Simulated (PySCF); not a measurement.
# NMR shielding calculation of C₅H₉FO₂

System: C₅H₉FO₂, SMILES CCO[C@@H]1OC[C@H]1F.
Method: GIAO PBE0/ANO-RCC-VDZP NMR shielding, non-relativistic, gas phase (PySCF 2.14.0).

The geometry comes from this level: GFN2-xTB. It belongs to a series of runs on one base structure; here: PBE0/ANO-RCC-VDZP; guess huckel; conv 1e-07. Figures and captions count atoms from 1; the log counts them from 0 in places.

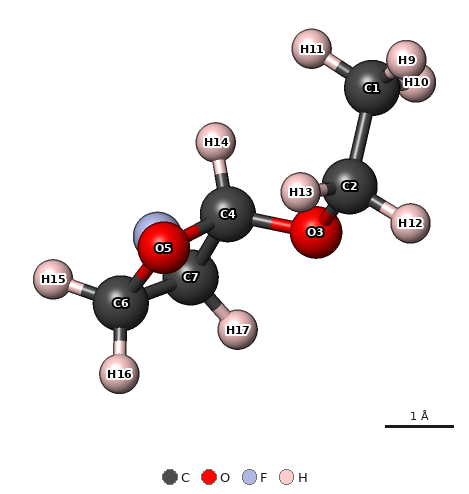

**Figure 1.** The structure (ball-and-stick view, seen at a tilt; atoms are numbered from 1 in the order of the input). Bond lengths as drawn: C–C 1.52 to 1.53 Å, C–F 1.36 Å, C–H 1.09 to 1.10 Å and C–O 1.37 to 1.43 Å.

### Input file
```
{"job": {"kind": "nmr", "xc": "PBE0", "basis": "ANO-RCC-VDZP", "pop": true, "scf": {"guess": "huckel", "conv": 1e-07}}, "charge": 0, "multiplicity": 1}
C     -2.582327     0.101361     0.211936
C     -1.540000    -0.615109    -0.639345
O     -0.330695    -0.896531     0.065216
C      0.506082     0.180792     0.231273
O      1.098242     0.666259    -0.982090
C      2.424794     0.416117    -0.512741
C      1.884103    -0.224323     0.765987
F      2.265058     0.375571     1.930936
H     -3.519617     0.149070    -0.335124
H     -2.741383    -0.440977     1.140386
H     -2.269637     1.115382     0.447350
H     -1.908436    -1.598966    -0.937303
H     -1.303237    -0.031613    -1.535690
H      0.034787     1.007505     0.784689
H      2.970803     1.346380    -0.337599
H      2.983807    -0.237991    -1.183248
H      2.020658    -1.300895     0.875458
```

The first line tells a small driver script what to run in PySCF; the rest is the geometry in Å.

Hardware: 1 CPU thread, shared host.

Launch command:
```bash
OMP_NUM_THREADS=1 python <driver script> task.json out
```

### Log
```
final grid: 138408 points
cycle   1  E = -436.9744716045  dE =  4.880e+00  |g| = 6.806e+00  |ddm| = 8.290e+00
cycle   2  E = -425.9249407274  dE =  1.105e+01  |g| = 7.289e+00  |ddm| = 1.865e+01
cycle   3  E = -445.2831526444  dE = -1.936e+01  |g| = 1.557e+00  |ddm| = 1.770e+01
cycle   4  E = -445.6822061259  dE = -3.991e-01  |g| = 8.958e-01  |ddm| = 1.995e+00
cycle   5  E = -445.8270856440  dE = -1.449e-01  |g| = 2.731e-01  |ddm| = 9.437e-01
cycle   6  E = -445.8417291015  dE = -1.464e-02  |g| = 1.265e-01  |ddm| = 3.351e-01
cycle   7  E = -445.8445035417  dE = -2.774e-03  |g| = 3.003e-02  |ddm| = 1.174e-01
cycle   8  E = -445.8446683642  dE = -1.648e-04  |g| = 7.598e-03  |ddm| = 3.009e-02
cycle   9  E = -445.8446780316  dE = -9.667e-06  |g| = 3.175e-03  |ddm| = 8.397e-03
cycle  10  E = -445.8446798662  dE = -1.835e-06  |g| = 6.260e-04  |ddm| = 3.062e-03
cycle  11  E = -445.8446799492  dE = -8.303e-08  |g| = 1.475e-04  |ddm| = 6.736e-04
converged SCF energy = -445.8446799492

GIAO shielding tensors (ppm)
atom      isotropic    diamagn.    paramagn.     s11        s22        s33       span
  0 C      177.896     240.636     -62.740    158.439    183.806    191.443     33.005
  1 C      128.151     238.433    -110.281     92.253    118.606    173.595     81.343
  2 O      233.064     392.079    -159.015    195.362    220.955    282.876     87.514
  3 C       83.793     241.208    -157.415     60.733     85.318    105.327     44.595
  4 O      288.362     393.001    -104.639    200.905    278.434    385.748    184.843
  5 C      119.483     242.545    -123.062     96.504    102.035    159.911     63.407
  6 C       96.355     243.693    -147.339     67.246     83.503    138.315     71.069
  7 F      399.019     466.714     -67.695    363.269    402.900    430.887     67.619
  8 H       30.952      27.607       3.345     27.033     28.058     37.765     10.732
  9 H       30.793      29.560       1.233     27.280     28.606     36.493      9.213
 10 H       30.249      30.995      -0.746     25.492     30.278     34.978      9.486
 11 H       27.964      30.097      -2.133     22.447     28.380     33.064     10.617
 12 H       27.700      31.145      -3.445     22.522     28.923     31.655      9.133
 13 H       25.879      32.950      -7.071     22.044     26.791     28.802      6.758
 14 H       27.290      29.335      -2.045     25.010     25.530     31.331      6.321
 15 H       27.182      29.515      -2.334     24.346     25.269     31.930      7.584
 16 H       26.727      31.160      -4.434     23.755     27.165     29.261      5.506
```

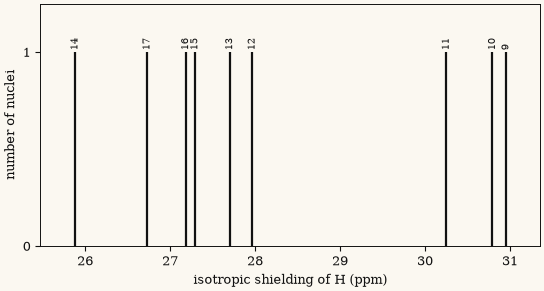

**Figure 2.** Isotropic shieldings of the hydrogen nuclei in this fixed geometry, labelled by atom number; shielding grows to the right, so chemical shift grows to the left. The least shielded is H14 (25.9 ppm), the most shielded H9 (31.0 ppm).

### Key numbers

| quantity | value |
| --- | --- |
| outcome | converged |
| total energy | −445.844680 hartree |
| HOMO | −7.84 eV |
| LUMO | 0.48 eV |
| dipole moment | 1.03 D |
| isotropic shielding, C | 83.8 to 177.9 ppm |
| isotropic shielding, O | 233.1 to 288.4 ppm |
| isotropic shielding, F | 399.0 ppm |
| isotropic shielding, H | 25.9 to 31.0 ppm |
| wall time | 38 s |
| peak memory | 0.72 GiB |

### Notes

Settings chosen away from the usual ones: PBE0/ANO-RCC-VDZP; guess huckel; conv 1e-07.
